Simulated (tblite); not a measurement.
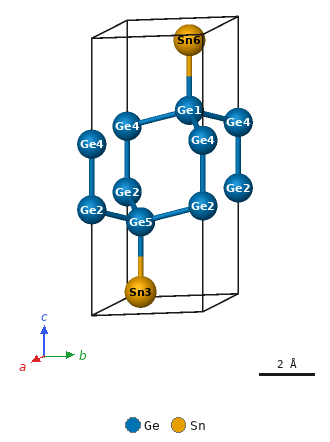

Fig. 1: The input geometry (ball-and-stick view of the cell of the calculation, seen slightly off an axis; atoms are numbered from 1 in the order of the input). An atom can appear more than once, as a periodic image. Near neighbours in the periodic cell (some may lie outside the picture): Ge has 3 Ge at 2.50 Å and 1 Sn at 2.59 Å; Ge has 4 Ge at 2.42 to 2.50 Å; Sn has 1 Ge at 2.59 Å and 3 Sn at 2.68 Å.

# Run report: SnGe$_{2}$, single-point calculation

System: SnGe$_{2}$ (P-3m1, 6 atoms in the cell).
Method: GFN2-xTB tight binding on a periodic cluster of cells at the zone centre (tblite 0.8.0).

The structure was built on a prototype by a generator. The run did not end well. The geometry comes from this level: r2SCAN (a point of a series of volumes). It belongs to a series of runs on one base structure; here: volume -6%.

**Input file**
```python
import json
from ase import Atoms
from ase.build import make_supercell
from ase.units import Bohr, GPa, Hartree
from tblite.interface import Calculator

atoms = Atoms(['Ge', 'Ge', 'Sn', 'Ge', 'Ge', 'Sn'],
              cell=[[4.14050928, 0.0, 0.0], [-2.07025464, 3.58578622, 0.0], [0.0, 0.0, 10.25571293]],
              scaled_positions=[[0.333333333, 0.666666667, 0.688013661], [0.0, 0.0, 0.381793179], [0.666666667, 0.333333333, 0.059310649], [0.0, 0.0, 0.618206821], [0.666666667, 0.333333333, 0.311986339], [0.333333333, 0.666666667, 0.940689351]],
              pbc=True)
cluster = make_supercell(atoms, [[3, 0, 0], [0, 3, 0], [0, 0, 1]])
calc = Calculator('GFN2-xTB', cluster.numbers, cluster.positions / Bohr, lattice=cluster.cell[:] / Bohr, periodic=cluster.pbc)
calc.set('temperature', 0.02 / Hartree)
calc.set('max-iter', 150)
res = calc.singlepoint()
levels = res.get('orbital-energies') * Hartree
nv = round(res.get('orbital-occupations').sum() / 2)
cells = len(cluster) // len(atoms)
out = {'energy_per_cell': res.get('energy') * Hartree / cells, 'homo': levels[nv - 1], 'lumo': levels[nv],
       'stress': (-res.get('virial') * Hartree / cluster.get_volume() / GPa).tolist(), 'charges': res.get('charges')[:len(atoms)].tolist(), 'electrons': 2 * nv / cells}
json.dump(out, open('results.json', 'w'))
for key, value in out.items():
    print(key, value)
```

Run on 1 thread of Arm Neoverse V1, 24 GiB of memory available, shared host.

Command:
```bash
python run.py
```

**The program's output**
```
------------------------------------------------------------
  cycle        total energy    energy error   density error
------------------------------------------------------------
      1     -103.3369449890  -1.0364964E+02   6.1419002E-01
      2      147.8255026017   2.5116245E+02   2.7539310E+00
      3     -93.89883798871  -2.4172434E+02   8.1311443E-01
      4     -96.22344557778  -2.3246076E+00   4.0966763E-01
      5     -107.8356648412  -1.1612219E+01   2.5141058E-01
      6     -105.0004513358   2.8352135E+00   8.1289302E-01
      7     -106.4182775924  -1.4178263E+00   7.1651716E-01
      8     -106.4672805508  -4.9002958E-02   1.5363856E-01
      9     -109.7153135851  -3.2480330E+00   4.1520188E-01
     10     -109.7331603448  -1.7846760E-02   3.9223492E-01
     11     -109.7349738580  -1.8135132E-03   3.9203850E-01
     12     -109.7226264055   1.2347453E-02   3.9086161E-01
     13     -109.6970323528   2.5594053E-02   3.8427329E-01
     14     -109.6909186465   6.1137062E-03   3.8131908E-01
     15     -109.6934898194  -2.5711729E-03   3.8126186E-01
     16     -109.7463116074  -5.2821788E-02   3.7696270E-01
     17     -109.8146996630  -6.8388056E-02   3.1413780E-01
     18     -109.8840345475  -6.9334885E-02   2.6351871E-01
     19     -109.9408080535  -5.6773506E-02   2.5814095E-01
     20     -109.9947690751  -5.3961022E-02   2.2858402E-01
     21     -110.0347615379  -3.9992463E-02   9.4134789E-02
     22     -110.0408696644  -6.1081265E-03   7.3255363E-02
     23     -110.1111752036  -7.0305539E-02   6.2078354E-02
     24     -110.1112396319  -6.4428289E-05   5.9492248E-02
     25     -110.1097885827   1.4510492E-03   4.2792317E-02
     26     -110.1110462881  -1.2577054E-03   4.0003195E-02
     27     -110.0957850476   1.5261241E-02   4.1124714E-02
     28     -110.1116935260  -1.5908478E-02   3.5906425E-02
     29     -110.1206094523  -8.9159263E-03   2.8416513E-02
     30     -110.1138199715   6.7894808E-03   3.2991588E-02
     31     -110.0960466130   1.7773359E-02   4.0667342E-02
     32     -110.1138883298  -1.7841717E-02   3.5125068E-02
     33     -110.1204331388  -6.5448090E-03   1.7767697E-02
     34     -110.1196578422   7.7529659E-04   1.7537620E-02
     35     -110.1190864880   5.7135418E-04   1.7649719E-02
     36     -110.1193094772  -2.2298920E-04   1.6732549E-02
     37     -110.1201522221  -8.4274489E-04   1.5240651E-02
     38     -110.1199373987   2.1482336E-04   1.5379984E-02
     39     -110.1190989978   8.3840091E-04   1.7122886E-02
     40     -110.1188513247   2.4767313E-04   2.0500974E-02
     41     -110.1187878359   6.3488842E-05   2.3680280E-02
     42     -110.1187838220   4.0138079E-06   2.4246723E-02
     43     -110.1187126577   7.1164313E-05   2.4252346E-02
     44     -110.1188072832  -9.4625437E-05   2.5081562E-02
     45     -110.1189575770  -1.5029383E-04   2.5852719E-02
     46     -110.1188400788   1.1749820E-04   2.4913281E-02
     47     -110.1187578855   8.2193267E-05   2.1938274E-02
     48     -110.1191803825  -4.2249701E-04   2.0173292E-02
     49     -110.1198262484  -6.4586582E-04   1.8003116E-02
     50     -110.1202742709  -4.4802253E-04   1.5775118E-02
     51     -110.1207804752  -5.0620434E-04   1.3151451E-02
     52     -110.1208466631  -6.6187817E-05   1.2980382E-02
     53     -110.1208730250  -2.6361894E-05   1.2218850E-02
     54     -110.1213362853  -4.6326039E-04   9.4981962E-03
     55     -110.1220002666  -6.6398126E-04   8.2358145E-03
     56     -110.1222174747  -2.1720806E-04   7.1236159E-03
     57     -110.1222192373  -1.7625955E-06   7.4069476E-03
     58     -110.1222714268  -5.2189497E-05   7.1101212E-03
     59     -110.1223405749  -6.9148115E-05   6.4331322E-03
     60     -110.1223403007   2.7416441E-07   6.4282388E-03
     61     -110.1223442709  -3.9701689E-06   6.4703927E-03
     62     -110.1223764604  -3.2189574E-05   6.0154717E-03
     63     -110.1223763752   8.5269150E-08   5.9486368E-03
     64     -110.1223946964  -1.8321185E-05   5.9043458E-03
     65     -110.1224339964  -3.9300014E-05   5.5224806E-03
     66     -110.1224612097  -2.7213315E-05   4.9384028E-03
     67     -110.1224627454  -1.5357428E-06   4.9109944E-03
     68     -110.1225136258  -5.0880359E-05   3.8391825E-03
     69     -110.1225155657  -1.9399355E-06   3.8429115E-03
     70     -110.1225200638  -4.4980438E-06   3.6849115E-03
     71     -110.1225580031  -3.7939373E-05   3.0337576E-03
     72     -110.1225864234  -2.8420254E-05   3.1222408E-03
     73     -110.1226215905  -3.5167127E-05   2.7432653E-03
     74     -110.1226280121  -6.4216014E-06   2.7016162E-03
     75     -110.1226362312  -8.2190218E-06   2.6846421E-03
     76     -110.1226376995  -1.4683188E-06   2.6829423E-03
     77     -110.1226300545   7.6449392E-06   2.7690863E-03
     78     -110.1226275119   2.5426041E-06   2.9011428E-03
     79     -110.1226393191  -1.1807207E-05   3.0227930E-03
     80     -110.1226679624  -2.8643257E-05   3.1518067E-03
     81     -110.1226734476  -5.4852278E-06   2.9253694E-03
     82     -110.1226769621  -3.5144759E-06   2.7428580E-03
     83     -110.1226802872  -3.3251213E-06   2.8453027E-03
     84     -110.1226900618  -9.7745670E-06   2.7779856E-03
     85     -110.1227204460  -3.0384191E-05   1.8074904E-03
     86     -110.1227246339  -4.1879043E-06   1.6544203E-03
     87     -110.1227289141  -4.2802496E-06   1.2584858E-03
     88     -110.1227291284  -2.1429690E-07   1.2401431E-03
     89     -110.1227290500   7.8431171E-08   1.2381613E-03
     90     -110.1227289477   1.0232264E-07   1.2288383E-03
     91     -110.1227288715   7.6210753E-08   1.2099099E-03
     92     -110.1227288667   4.7954103E-09   1.2359588E-03
     93     -110.1227341374  -5.2707405E-06   1.6003508E-03
     94     -110.1227359829  -1.8454771E-06   1.6321206E-03
     95     -110.1227396192  -3.6363603E-06   1.4768646E-03
     96     -110.1227421995  -2.5802671E-06   1.3103502E-03
     97     -110.1227444302  -2.2306535E-06   9.0847700E-04
     98     -110.1227445311  -1.0096069E-07   8.8467904E-04
     99     -110.1227440776   4.5347646E-07   8.4849334E-04
    100     -110.1227441911  -1.1345378E-07   8.4672245E-04
    101     -110.1227447293  -5.3816139E-07   8.3840608E-04
    102     -110.1227448512  -1.2191690E-07   8.3738707E-04
    103     -110.1227463207  -1.4694823E-06   1.0363069E-03
    104     -110.1227455433   7.7739939E-07   1.0874059E-03
    105     -110.1227471310  -1.5877639E-06   1.0843677E-03
    106     -110.1227496247  -2.4936249E-06   8.1398754E-04
    107     -110.1227510695  -1.4448035E-06   7.0543376E-04
    108     -110.1227524508  -1.3812957E-06   5.9474518E-04
    109     -110.1227531368  -6.8605820E-07   5.4881946E-04
    110     -110.1227530720   6.4783990E-08   5.5243937E-04
    111     -110.1227530074   6.4672889E-08   5.5749222E-04
    112     -110.1227535356  -5.2827136E-07   4.8587836E-04
    113     -110.1227536308  -9.5212386E-08   4.7966169E-04
    114     -110.1227536490  -1.8127039E-08   4.8014514E-04
    115     -110.1227535807   6.8247857E-08   4.5157930E-04
    116     -110.1227534011   1.7958396E-07   4.8632176E-04
    117     -110.1227532958   1.0537877E-07   5.1860461E-04
    118     -110.1227532714   2.4341077E-08   6.0556563E-04
    119     -110.1227536808  -4.0935832E-07   5.6723819E-04
    120     -110.1227538929  -2.1212465E-07   5.3980050E-04
    121     -110.1227544692  -5.7632735E-07   4.7348342E-04
    122     -110.1227546537  -1.8450203E-07   5.0039444E-04
    123     -110.1227546525   1.1906991E-09   4.9831443E-04
    124     -110.1227548247  -1.7215334E-07   4.8112260E-04
    125     -110.1227555008  -6.7610979E-07   5.5210615E-04
    126     -110.1227558414  -3.4061112E-07   5.6007737E-04
    127     -110.1227558426  -1.1479102E-09   5.6005878E-04
    128     -110.1227559514  -1.0886941E-07   5.7582514E-04
    129     -110.1227566686  -7.1717315E-07   5.0711944E-04
    130     -110.1227574441  -7.7553051E-07   3.1845054E-04
    131     -110.1227576102  -1.6606778E-07   2.9091270E-04
    132     -110.1227576104  -1.6116530E-10   2.9077650E-04
    133     -110.1227576909  -8.0534647E-08   2.8979542E-04
    134     -110.1227579650  -2.7411102E-07   2.8041487E-04
    135     -110.1227580456  -8.0636553E-08   2.6022098E-04
    136     -110.1227582561  -2.1046252E-07   2.0982333E-04
    137     -110.1227582767  -2.0620675E-08   2.0158891E-04
    138     -110.1227582897  -1.2973928E-08   1.9804546E-04
    139     -110.1227584784  -1.8867328E-07   1.7699833E-04
    140     -110.1227585768  -9.8398232E-08   1.7845173E-04
    141     -110.1227586656  -8.8876774E-08   1.4291665E-04
    142     -110.1227587042  -3.8505178E-08   1.1523529E-04
    143     -110.1227587297  -2.5577037E-08   7.4962383E-05
    144     -110.1227587300  -2.7264946E-10   7.4745728E-05
    145     -110.1227587309  -8.7611340E-10   7.6271271E-05
    146     -110.1227587342  -3.3257379E-09   7.3681689E-05
    147     -110.1227587320   2.2051836E-09   7.0384359E-05
    148     -110.1227587343  -2.3515838E-09   7.0527911E-05
    149     -110.1227587365  -2.1118467E-09   6.8662063E-05
    150     -110.1227587359   5.2568794E-10   6.8105838E-05
------------------------------------------------------------

 total:                                  12.493 sec
tblite.exceptions.TBLiteRuntimeError: SCF not converged in 150 cycles
```

**Outcome**

```csv
quantity,value
outcome,not converged
space group (tolerance 0.01 Å),P-3m1 (164)
wall time,13 s
peak memory,0.12 GiB
```

The run did not converge. Its last values are not results.
